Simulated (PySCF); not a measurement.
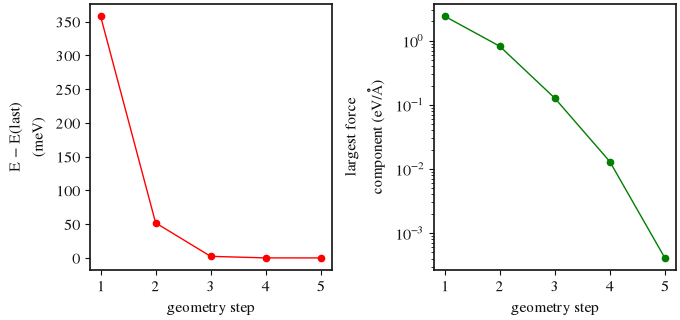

History of a geometry optimisation. The start has point group C2v, which is kept. A held symmetry can leave a saddle point.

System: CBr2 molecule, multiplicity 3.
Method: UKS-based PBE0, C def2-SVP, Br def2-SVP; non-relativistic Hamiltonian; density fitting in PySCF.

**How did the optimisation end?**

The optimisation met its thresholds at geometry 5, counting the start as the first. The energy fell by about 360 meV from the first step to the last. The largest force component goes from about 2.4 eV/Å at the start to 4 × 10⁻⁴ eV/Å at the end.

Timing: the PySCF run behind this (3 atoms in its input) needed 5.7 s on 4 threads (processor not recorded).
